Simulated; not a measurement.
Single-point calculation of H2F2

System: H2F2.
Method: MP2/6-31G*, RHF.

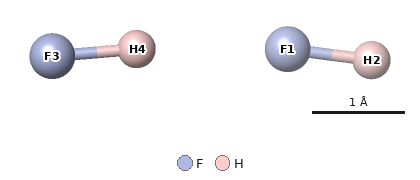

*The input geometry (ball-and-stick view, seen on its broad side; atoms are numbered from 1 in the order of the input).*

Bond lengths as drawn: F–H 0.93 to 0.94 Å.

### The input
```yaml
crystal:
  periodic: [false, false, false]
  atoms:
    - {symbol: F, position_ang: [0.513670, 0.057030, 0.775030]}
    - {symbol: H, position_ang: [1.153510, 0.158740, 1.446170]}
    - {symbol: F, position_ang: [-0.969000, -0.118300, -1.359860]}
    - {symbol: H, position_ang: [-0.475960, -0.068710, -0.565290]}
basis:
  gaussian:
    orbitals: "6-31G*"
correlation:
  method: mp2
  frozen_orbitals: {F: 1, H: 0}
```

Run as:
```bash
dft run run.yaml --threads 1 --pin off --max-ram 2610MiB --events-out events.jsonl --progress --plain --runs-dir runs
```

### The program's output
```
Functional definition: HF
  name "HF"
  exchange = exact_x
  correlation = 0
314 factors; integrals over basis functions are off by at most 4.4e-4 eV
mean field evaluation 1: about -5441.0461 eV, gradient 3.0e1 eV
mean field evaluation 2: about -5441.0491 eV, gradient 3.0e1 eV
mean field evaluation 4: about -5442.5548 eV, gradient 1.7e0 eV
mean field evaluation 8: about -5442.5667 eV, gradient 3.3e-5 eV
mean field -5442.56665437 eV, -200.0106354441 hartree, gradient 1.3e-6 eV, S^2 0.000000; 0 other end points of the search recorded, 0 dependent functions left out
2 core orbitals not correlated: weight in the atoms' cores, before any rotation towards them, 1.000 or more for the frozen orbitals, at most 0.000 for the correlated occupied ones
reference -5442.56665437 eV, -200.0106354441 hartree; 8, 8 occupied and 24, 24 virtual orbitals, 314 factors
second order -9.82525619 eV of doubles, -0.00000000 eV of singles
Total energy: -5452.39191056 eV, -200.3717069492 hartree
```

### Results in brief

```tsv
quantity	value
outcome	converged
total energy	−200.371707 hartree
SCF energy	−200.010635 hartree
MP2 energy	−200.371707 hartree
correlation energy	−0.361072 hartree
basis functions	34
SCF solution under orbital rotations	stable
hardware	1 thread of Intel Xeon @ 2.50GHz (Skylake/Cascade Lake), 189 GiB of memory available, shared host
wall time	0.82 s
peak memory	0.08 GiB
```
